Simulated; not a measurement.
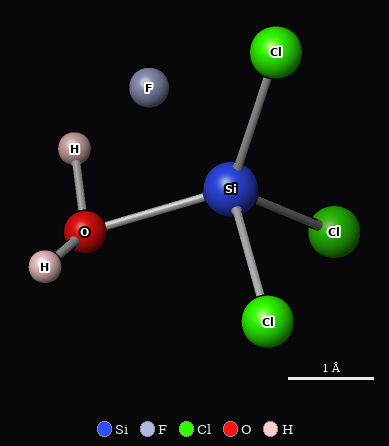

**Figure 1.** The input geometry (ball-and-stick view, seen at a tilt). Bond lengths as drawn: Cl–Si 2.05 to 2.11 Å, H–O 0.97 to 1.16 Å and O–Si 1.79 Å.

## Run report: SiH₂Cl₃OF, molecular dynamics (part 1 of 4)

System: SiH₂Cl₃OF.
Method: RKS r2SCAN/def2-SVP.

It belongs to a series of runs on one base structure; here: dynamics from the highest image of the converged band.

Input file
```yaml
crystal:
  periodic: [false, false, false]
  atoms:
    - { symbol: Si, position_ang: [-0.34133, 0.075362, -0.154812] }
    - { symbol: F, position_ang: [-0.219067, 0.887099, 1.561734] }
    - { symbol: Cl, position_ang: [1.539952, -0.708169, 0.139023] }
    - { symbol: Cl, position_ang: [-0.49607, 1.925026, -1.022334] }
    - { symbol: Cl, position_ang: [-0.977641, -1.15863, -1.740723] }
    - { symbol: O, position_ang: [-1.707198, -0.45363, 0.87331] }
    - { symbol: H, position_ang: [-2.089571, -1.342273, 0.81491] }
    - { symbol: H, position_ang: [-1.159272, 0.145518, 1.702893] }
basis:
  gaussian: { orbitals: def2-SVP }
hamiltonian:
  xc: r2scan
md:
  timestep: 0.5
  n_steps: 200
  ensemble: nve
  temperature: 100.0
  initial_velocities: maxwell_boltzmann
  seed: 5419
```

Hardware: 4 threads of Arm Neoverse V2, 24 GiB of memory available, shared host.

Launched with:
```bash
dft run input.yaml --threads 4 --pin off --max-ram 5120MiB --backend cpu --events-out ev --progress --plain --runs-dir out
```

What the program printed
```
Engine: dft, aarch64-unknown-linux-gnu
Functional definition: r2SCAN
  parameter k0 = 0.174
  parameter k1 = 0.065
  parameter a1 = 4.9479
  exchange = r2scan_x(k0 = k0, k1 = k1, a1 = a1)
  correlation = r2scan_c
1188 factors; their error is unknown
mean field evaluation 1: about -50219.8544 eV, gradient 5.0e1 eV
mean field evaluation 2: about -50213.1388 eV, gradient 7.9e1 eV
mean field evaluation 4: about -50223.9069 eV, gradient 3.3e0 eV
mean field evaluation 8: about -50223.9242 eV, gradient 7.9e-2 eV
mean field evaluation 16: about -50223.8430 eV, gradient 2.8e-5 eV
mean field -50223.84304453 eV, -1845.6921889428 hartree, gradient 2.9e-5 eV, S^2 0.000000; 0 other end points of the search recorded, 0 dependent functions left out
the calculation of the forces begins
reference -50223.84305128 eV, -1845.6921891908 hartree; 42, 42 occupied and 68, 68 virtual orbitals, 1188 factors
md step     0: t =     0.00 fs  T =   100.0 K  F+E_penalty+E_count = -50223.84304453 eV  E_kin = 0.077556 eV  conserved = -50223.76548853 eV  (27 SCF iters)
these checks for a lower state are left out or cut short: starts, cluster_reference, orbital_swaps, neighbouring_geometries, increment
1188 factors; their error is unknown
mean field -50223.84257511 eV, -1845.6921716922 hartree, gradient 1.8e-5 eV, S^2 0.000000; 0 other end points of the search recorded, 0 dependent functions left out
the calculation of the forces begins
reference -50223.84258186 eV, -1845.6921719400 hartree; 42, 42 occupied and 68, 68 virtual orbitals, 1188 factors
md step     1: t =     0.50 fs  T =    99.4 K  F+E_penalty+E_count = -50223.84257511 eV  E_kin = 0.077099 eV  conserved = -50223.76547641 eV  (32 SCF iters)
[... from here on the SCF iterations and repeated set-up lines of each step are left out, up to the last step ...]
md step     2: t =     1.00 fs  T =    97.8 K  F+E_penalty+E_count = -50223.84132700 eV  E_kin = 0.075882 eV  conserved = -50223.76544462 eV  (31 SCF iters)
md step     3: t =     1.50 fs  T =    95.9 K  F+E_penalty+E_count = -50223.83979244 eV  E_kin = 0.074384 eV  conserved = -50223.76540852 eV  (31 SCF iters)
md step     4: t =     2.00 fs  T =    94.3 K  F+E_penalty+E_count = -50223.83852876 eV  E_kin = 0.073142 eV  conserved = -50223.76538645 eV  (31 SCF iters)
md step     5: t =     2.50 fs  T =    93.5 K  F+E_penalty+E_count = -50223.83787830 eV  E_kin = 0.072489 eV  conserved = -50223.76538886 eV  (32 SCF iters)
md step     6: t =     3.00 fs  T =    93.3 K  F+E_penalty+E_count = -50223.83780977 eV  E_kin = 0.072398 eV  conserved = -50223.76541186 eV  (31 SCF iters)
md step     7: t =     3.50 fs  T =    93.5 K  F+E_penalty+E_count = -50223.83797621 eV  E_kin = 0.072536 eV  conserved = -50223.76544010 eV  (31 SCF iters)
md step     8: t =     4.00 fs  T =    93.5 K  F+E_penalty+E_count = -50223.83794810 eV  E_kin = 0.072492 eV  conserved = -50223.76545650 eV  (31 SCF iters)
md step     9: t =     4.50 fs  T =    92.9 K  F+E_penalty+E_count = -50223.83747524 eV  E_kin = 0.072023 eV  conserved = -50223.76545188 eV  (32 SCF iters)
md step    10: t =     5.00 fs  T =    91.8 K  F+E_penalty+E_count = -50223.83663068 eV  E_kin = 0.071202 eV  conserved = -50223.76542865 eV  (31 SCF iters)
md step    11: t =     5.50 fs  T =    90.7 K  F+E_penalty+E_count = -50223.83577651 eV  E_kin = 0.070378 eV  conserved = -50223.76539803 eV  (32 SCF iters)
md step    12: t =     6.00 fs  T =    90.3 K  F+E_penalty+E_count = -50223.83539171 eV  E_kin = 0.070018 eV  conserved = -50223.76537375 eV  (32 SCF iters)
md step    13: t =     6.50 fs  T =    90.9 K  F+E_penalty+E_count = -50223.83585713 eV  E_kin = 0.070491 eV  conserved = -50223.76536605 eV  (31 SCF iters)
md step    14: t =     7.00 fs  T =    92.7 K  F+E_penalty+E_count = -50223.83729411 eV  E_kin = 0.071916 eV  conserved = -50223.76537776 eV  (31 SCF iters)
md step    15: t =     7.50 fs  T =    95.6 K  F+E_penalty+E_count = -50223.83951905 eV  E_kin = 0.074116 eV  conserved = -50223.76540341 eV  (32 SCF iters)
md step    16: t =     8.00 fs  T =    98.9 K  F+E_penalty+E_count = -50223.84213005 eV  E_kin = 0.076699 eV  conserved = -50223.76543109 eV  (31 SCF iters)
md step    17: t =     8.50 fs  T =   102.2 K  F+E_penalty+E_count = -50223.84469502 eV  E_kin = 0.079248 eV  conserved = -50223.76544688 eV  (28 SCF iters)
md step    18: t =     9.00 fs  T =   105.1 K  F+E_penalty+E_count = -50223.84696871 eV  E_kin = 0.081528 eV  conserved = -50223.76544119 eV  (32 SCF iters)
md step    19: t =     9.50 fs  T =   107.8 K  F+E_penalty+E_count = -50223.84904069 eV  E_kin = 0.083626 eV  conserved = -50223.76541430 eV  (32 SCF iters)
md step    20: t =    10.00 fs  T =   110.8 K  F+E_penalty+E_count = -50223.85132886 eV  E_kin = 0.085951 eV  conserved = -50223.76537803 eV  (31 SCF iters)
md step    21: t =    10.50 fs  T =   114.8 K  F+E_penalty+E_count = -50223.85439675 eV  E_kin = 0.089046 eV  conserved = -50223.76535086 eV  (32 SCF iters)
md step    22: t =    11.00 fs  T =   120.3 K  F+E_penalty+E_count = -50223.85867136 eV  E_kin = 0.093323 eV  conserved = -50223.76534834 eV  (32 SCF iters)
md step    23: t =    11.50 fs  T =   127.4 K  F+E_penalty+E_count = -50223.86420986 eV  E_kin = 0.098837 eV  conserved = -50223.76537332 eV  (31 SCF iters)
md step    24: t =    12.00 fs  T =   135.7 K  F+E_penalty+E_count = -50223.87065243 eV  E_kin = 0.105237 eV  conserved = -50223.76541534 eV  (32 SCF iters)
md step    25: t =    12.50 fs  T =   144.3 K  F+E_penalty+E_count = -50223.87738453 eV  E_kin = 0.111928 eV  conserved = -50223.76545624 eV  (32 SCF iters)
md step    26: t =    13.00 fs  T =   152.6 K  F+E_penalty+E_count = -50223.88381629 eV  E_kin = 0.118336 eV  conserved = -50223.76547989 eV  (32 SCF iters)
md step    27: t =    13.50 fs  T =   160.1 K  F+E_penalty+E_count = -50223.88962977 eV  E_kin = 0.124150 eV  conserved = -50223.76547969 eV  (32 SCF iters)
md step    28: t =    14.00 fs  T =   166.9 K  F+E_penalty+E_count = -50223.89488461 eV  E_kin = 0.129426 eV  conserved = -50223.76545886 eV  (32 SCF iters)
md step    29: t =    14.50 fs  T =   173.5 K  F+E_penalty+E_count = -50223.89996654 eV  E_kin = 0.134539 eV  conserved = -50223.76542717 eV  (32 SCF iters)
md step    30: t =    15.00 fs  T =   180.6 K  F+E_penalty+E_count = -50223.90542676 eV  E_kin = 0.140029 eV  conserved = -50223.76539748 eV  (32 SCF iters)
md step    31: t =    15.50 fs  T =   188.8 K  F+E_penalty+E_count = -50223.91177432 eV  E_kin = 0.146393 eV  conserved = -50223.76538160 eV  (32 SCF iters)
md step    32: t =    16.00 fs  T =   198.4 K  F+E_penalty+E_count = -50223.91928803 eV  E_kin = 0.153902 eV  conserved = -50223.76538638 eV  (32 SCF iters)
md step    33: t =    16.50 fs  T =   209.5 K  F+E_penalty+E_count = -50223.92791275 eV  E_kin = 0.162502 eV  conserved = -50223.76541063 eV  (32 SCF iters)
md step    34: t =    17.00 fs  T =   221.6 K  F+E_penalty+E_count = -50223.93728579 eV  E_kin = 0.171842 eV  conserved = -50223.76544374 eV  (31 SCF iters)
md step    35: t =    17.50 fs  T =   233.9 K  F+E_penalty+E_count = -50223.94690184 eV  E_kin = 0.181431 eV  conserved = -50223.76547082 eV  (28 SCF iters)
md step    36: t =    18.00 fs  T =   246.1 K  F+E_penalty+E_count = -50223.95635470 eV  E_kin = 0.190876 eV  conserved = -50223.76547836 eV  (32 SCF iters)
md step    37: t =    18.50 fs  T =   258.0 K  F+E_penalty+E_count = -50223.96554548 eV  E_kin = 0.200083 eV  conserved = -50223.76546240 eV  (32 SCF iters)
md step    38: t =    19.00 fs  T =   269.9 K  F+E_penalty+E_count = -50223.97473536 eV  E_kin = 0.209303 eV  conserved = -50223.76543245 eV  (31 SCF iters)
md step    39: t =    19.50 fs  T =   282.4 K  F+E_penalty+E_count = -50223.98439959 eV  E_kin = 0.218994 eV  conserved = -50223.76540552 eV  (32 SCF iters)
md step    40: t =    20.00 fs  T =   296.0 K  F+E_penalty+E_count = -50223.99496900 eV  E_kin = 0.229574 eV  conserved = -50223.76539542 eV  (31 SCF iters)
md step    41: t =    20.50 fs  T =   311.0 K  F+E_penalty+E_count = -50224.00661734 eV  E_kin = 0.241212 eV  conserved = -50223.76540514 eV  (32 SCF iters)
md step    42: t =    21.00 fs  T =   327.2 K  F+E_penalty+E_count = -50224.01921026 eV  E_kin = 0.253783 eV  conserved = -50223.76542739 eV  (32 SCF iters)
md step    43: t =    21.50 fs  T =   344.2 K  F+E_penalty+E_count = -50224.03241157 eV  E_kin = 0.266959 eV  conserved = -50223.76545207 eV  (31 SCF iters)
md step    44: t =    22.00 fs  T =   361.5 K  F+E_penalty+E_count = -50224.04584303 eV  E_kin = 0.280371 eV  conserved = -50223.76547215 eV  (31 SCF iters)
md step    45: t =    22.50 fs  T =   378.7 K  F+E_penalty+E_count = -50224.05919741 eV  E_kin = 0.293711 eV  conserved = -50223.76548639 eV  (31 SCF iters)
md step    46: t =    23.00 fs  T =   395.5 K  F+E_penalty+E_count = -50224.07226548 eV  E_kin = 0.306769 eV  conserved = -50223.76549642 eV  (30 SCF iters)
md step    47: t =    23.50 fs  T =   411.8 K  F+E_penalty+E_count = -50224.08490948 eV  E_kin = 0.319405 eV  conserved = -50223.76550464 eV  (31 SCF iters)
md step    48: t =    24.00 fs  T =   427.5 K  F+E_penalty+E_count = -50224.09702620 eV  E_kin = 0.331514 eV  conserved = -50223.76551210 eV  (31 SCF iters)
md step    49: t =    24.50 fs  T =   442.3 K  F+E_penalty+E_count = -50224.10852507 eV  E_kin = 0.343005 eV  conserved = -50223.76551968 eV  (32 SCF iters)
md step    50: t =    25.00 fs  T =   456.2 K  F+E_penalty+E_count = -50224.11931126 eV  E_kin = 0.353783 eV  conserved = -50223.76552864 eV  (32 SCF iters)
md step    51: t =    25.50 fs  T =   469.0 K  F+E_penalty+E_count = -50224.12925870 eV  E_kin = 0.363717 eV  conserved = -50223.76554131 eV  (31 SCF iters)
md step    52: t =    26.00 fs  T =   480.4 K  F+E_penalty+E_count = -50224.13817612 eV  E_kin = 0.372618 eV  conserved = -50223.76555840 eV  (32 SCF iters)
md step    53: t =    26.50 fs  T =   490.3 K  F+E_penalty+E_count = -50224.14580759 eV  E_kin = 0.380232 eV  conserved = -50223.76557546 eV  (29 SCF iters)
md step    54: t =    27.00 fs  T =   498.1 K  F+E_penalty+E_count = -50224.15190588 eV  E_kin = 0.386321 eV  conserved = -50223.76558503 eV  (31 SCF iters)
md step    55: t =    27.50 fs  T =   503.8 K  F+E_penalty+E_count = -50224.15634494 eV  E_kin = 0.390762 eV  conserved = -50223.76558293 eV  (31 SCF iters)
md step    56: t =    28.00 fs  T =   507.5 K  F+E_penalty+E_count = -50224.15917809 eV  E_kin = 0.393605 eV  conserved = -50223.76557319 eV  (32 SCF iters)
md step    57: t =    28.50 fs  T =   509.3 K  F+E_penalty+E_count = -50224.16057702 eV  E_kin = 0.395012 eV  conserved = -50223.76556537 eV  (31 SCF iters)
md step    58: t =    29.00 fs  T =   509.5 K  F+E_penalty+E_count = -50224.16069660 eV  E_kin = 0.395131 eV  conserved = -50223.76556526 eV  (32 SCF iters)
md step    59: t =    29.50 fs  T =   508.0 K  F+E_penalty+E_count = -50224.15958825 eV  E_kin = 0.394018 eV  conserved = -50223.76557006 eV  (32 SCF iters)
md step    60: t =    30.00 fs  T =   505.0 K  F+E_penalty+E_count = -50224.15723565 eV  E_kin = 0.391664 eV  conserved = -50223.76557163 eV  (31 SCF iters)
md step    61: t =    30.50 fs  T =   500.4 K  F+E_penalty+E_count = -50224.15367217 eV  E_kin = 0.388109 eV  conserved = -50223.76556333 eV  (31 SCF iters)
md step    62: t =    31.00 fs  T =   494.5 K  F+E_penalty+E_count = -50224.14907878 eV  E_kin = 0.383534 eV  conserved = -50223.76554472 eV  (31 SCF iters)
md step    63: t =    31.50 fs  T =   487.7 K  F+E_penalty+E_count = -50224.14379024 eV  E_kin = 0.378269 eV  conserved = -50223.76552126 eV  (30 SCF iters)
md step    64: t =    32.00 fs  T =   480.6 K  F+E_penalty+E_count = -50224.13821006 eV  E_kin = 0.372710 eV  conserved = -50223.76550009 eV  (31 SCF iters)
md step    65: t =    32.50 fs  T =   473.5 K  F+E_penalty+E_count = -50224.13269701 eV  E_kin = 0.367211 eV  conserved = -50223.76548577 eV  (30 SCF iters)
md step    66: t =    33.00 fs  T =   466.8 K  F+E_penalty+E_count = -50224.12749411 eV  E_kin = 0.362016 eV  conserved = -50223.76547815 eV  (30 SCF iters)
md step    67: t =    33.50 fs  T =   460.6 K  F+E_penalty+E_count = -50224.12271951 eV  E_kin = 0.357243 eV  conserved = -50223.76547662 eV  (30 SCF iters)
md step    68: t =    34.00 fs  T =   455.0 K  F+E_penalty+E_count = -50224.11838160 eV  E_kin = 0.352902 eV  conserved = -50223.76547961 eV  (30 SCF iters)
md step    69: t =    34.50 fs  T =   449.9 K  F+E_penalty+E_count = -50224.11441358 eV  E_kin = 0.348930 eV  conserved = -50223.76548346 eV  (30 SCF iters)
md step    70: t =    35.00 fs  T =   445.2 K  F+E_penalty+E_count = -50224.11073904 eV  E_kin = 0.345257 eV  conserved = -50223.76548244 eV  (30 SCF iters)
md step    71: t =    35.50 fs  T =   440.8 K  F+E_penalty+E_count = -50224.10736975 eV  E_kin = 0.341899 eV  conserved = -50223.76547026 eV  (29 SCF iters)
md step    72: t =    36.00 fs  T =   437.2 K  F+E_penalty+E_count = -50224.10450492 eV  E_kin = 0.339060 eV  conserved = -50223.76544534 eV  (28 SCF iters)
md step    73: t =    36.50 fs  T =   434.7 K  F+E_penalty+E_count = -50224.10254944 eV  E_kin = 0.337134 eV  conserved = -50223.76541582 eV  (29 SCF iters)
md step    74: t =    37.00 fs  T =   434.0 K  F+E_penalty+E_count = -50224.10198515 eV  E_kin = 0.336588 eV  conserved = -50223.76539668 eV  (29 SCF iters)
md step    75: t =    37.50 fs  T =   435.5 K  F+E_penalty+E_count = -50224.10314312 eV  E_kin = 0.337744 eV  conserved = -50223.76539918 eV  (29 SCF iters)
md step    76: t =    38.00 fs  T =   439.2 K  F+E_penalty+E_count = -50224.10603329 eV  E_kin = 0.340612 eV  conserved = -50223.76542148 eV  (29 SCF iters)
md step    77: t =    38.50 fs  T =   444.7 K  F+E_penalty+E_count = -50224.11036695 eV  E_kin = 0.344917 eV  conserved = -50223.76544973 eV  (30 SCF iters)
md step    78: t =    39.00 fs  T =   451.7 K  F+E_penalty+E_count = -50224.11575672 eV  E_kin = 0.350288 eV  conserved = -50223.76546899 eV  (29 SCF iters)
md step    79: t =    39.50 fs  T =   459.6 K  F+E_penalty+E_count = -50224.12194088 eV  E_kin = 0.356468 eV  conserved = -50223.76547267 eV  (30 SCF iters)
md step    80: t =    40.00 fs  T =   468.6 K  F+E_penalty+E_count = -50224.12888287 eV  E_kin = 0.363418 eV  conserved = -50223.76546518 eV  (30 SCF iters)
md step    81: t =    40.50 fs  T =   478.7 K  F+E_penalty+E_count = -50224.13670381 eV  E_kin = 0.371246 eV  conserved = -50223.76545737 eV  (29 SCF iters)
md step    82: t =    41.00 fs  T =   490.0 K  F+E_penalty+E_count = -50224.14551789 eV  E_kin = 0.380059 eV  conserved = -50223.76545906 eV  (30 SCF iters)
md step    83: t =    41.50 fs  T =   502.6 K  F+E_penalty+E_count = -50224.15527903 eV  E_kin = 0.389804 eV  conserved = -50223.76547462 eV  (29 SCF iters)
md step    84: t =    42.00 fs  T =   516.0 K  F+E_penalty+E_count = -50224.16570857 eV  E_kin = 0.400206 eV  conserved = -50223.76550276 eV  (29 SCF iters)
md step    85: t =    42.50 fs  T =   529.6 K  F+E_penalty+E_count = -50224.17631303 eV  E_kin = 0.410775 eV  conserved = -50223.76553847 eV  (29 SCF iters)
md step    86: t =    43.00 fs  T =   542.7 K  F+E_penalty+E_count = -50224.18646251 eV  E_kin = 0.420887 eV  conserved = -50223.76557515 eV  (29 SCF iters)
md step    87: t =    43.50 fs  T =   554.3 K  F+E_penalty+E_count = -50224.19549931 eV  E_kin = 0.429893 eV  conserved = -50223.76560584 eV  (30 SCF iters)
md step    88: t =    44.00 fs  T =   563.8 K  F+E_penalty+E_count = -50224.20285912 eV  E_kin = 0.437236 eV  conserved = -50223.76562331 eV  (30 SCF iters)
md step    89: t =    44.50 fs  T =   570.6 K  F+E_penalty+E_count = -50224.20818730 eV  E_kin = 0.442563 eV  conserved = -50223.76562395 eV  (30 SCF iters)
md step    90: t =    45.00 fs  T =   574.8 K  F+E_penalty+E_count = -50224.21139560 eV  E_kin = 0.445783 eV  conserved = -50223.76561213 eV  (29 SCF iters)
md step    91: t =    45.50 fs  T =   576.4 K  F+E_penalty+E_count = -50224.21259708 eV  E_kin = 0.446997 eV  conserved = -50223.76560052 eV  (29 SCF iters)
md step    92: t =    46.00 fs  T =   575.5 K  F+E_penalty+E_count = -50224.21191966 eV  E_kin = 0.446317 eV  conserved = -50223.76560281 eV  (28 SCF iters)
md step    93: t =    46.50 fs  T =   572.1 K  F+E_penalty+E_count = -50224.20931144 eV  E_kin = 0.443689 eV  conserved = -50223.76562279 eV  (29 SCF iters)
md step    94: t =    47.00 fs  T =   565.8 K  F+E_penalty+E_count = -50224.20449325 eV  E_kin = 0.438844 eV  conserved = -50223.76564913 eV  (28 SCF iters)
md step    95: t =    47.50 fs  T =   556.3 K  F+E_penalty+E_count = -50224.19711795 eV  E_kin = 0.431454 eV  conserved = -50223.76566401 eV  (30 SCF iters)
md step    96: t =    48.00 fs  T =   543.3 K  F+E_penalty+E_count = -50224.18702951 eV  E_kin = 0.421375 eV  conserved = -50223.76565404 eV  (29 SCF iters)
md step    97: t =    48.50 fs  T =   527.1 K  F+E_penalty+E_count = -50224.17445338 eV  E_kin = 0.408835 eV  conserved = -50223.76561853 eV  (30 SCF iters)
md step    98: t =    49.00 fs  T =   508.6 K  F+E_penalty+E_count = -50224.16000173 eV  E_kin = 0.394434 eV  conserved = -50223.76556791 eV  (31 SCF iters)
md step    99: t =    49.50 fs  T =   488.7 K  F+E_penalty+E_count = -50224.14450799 eV  E_kin = 0.378990 eV  conserved = -50223.76551749 eV  (31 SCF iters)
md step   100: t =    50.00 fs  T =   468.4 K  F+E_penalty+E_count = -50224.12878793 eV  E_kin = 0.363308 eV  conserved = -50223.76547994 eV  (31 SCF iters)
md step   101: t =    50.50 fs  T =   448.7 K  F+E_penalty+E_count = -50224.11343555 eV  E_kin = 0.347973 eV  conserved = -50223.76546252 eV  (32 SCF iters)
md step   102: t =    51.00 fs  T =   429.7 K  F+E_penalty+E_count = -50224.09871011 eV  E_kin = 0.333245 eV  conserved = -50223.76546536 eV  (31 SCF iters)
md step   103: t =    51.50 fs  T =   411.4 K  F+E_penalty+E_count = -50224.08453358 eV  E_kin = 0.319051 eV  conserved = -50223.76548296 eV  (32 SCF iters)
md step   104: t =    52.00 fs  T =   393.4 K  F+E_penalty+E_count = -50224.07059198 eV  E_kin = 0.305089 eV  conserved = -50223.76550308 eV  (31 SCF iters)
md step   105: t =    52.50 fs  T =   375.2 K  F+E_penalty+E_count = -50224.05653776 eV  E_kin = 0.291028 eV  conserved = -50223.76550947 eV  (32 SCF iters)
md step   106: t =    53.00 fs  T =   356.9 K  F+E_penalty+E_count = -50224.04225020 eV  E_kin = 0.276762 eV  conserved = -50223.76548839 eV  (32 SCF iters)
md step   107: t =    53.50 fs  T =   338.6 K  F+E_penalty+E_count = -50224.02804608 eV  E_kin = 0.262607 eV  conserved = -50223.76543879 eV  (31 SCF iters)
```

Timing: the r2SCAN/def2-SVP dynamics run behind this (8 atoms in its input) needed 9.3 min of wall time on 4 threads of Arm Neoverse V2. The machine was shared, so the time is rough. The program was a development build.
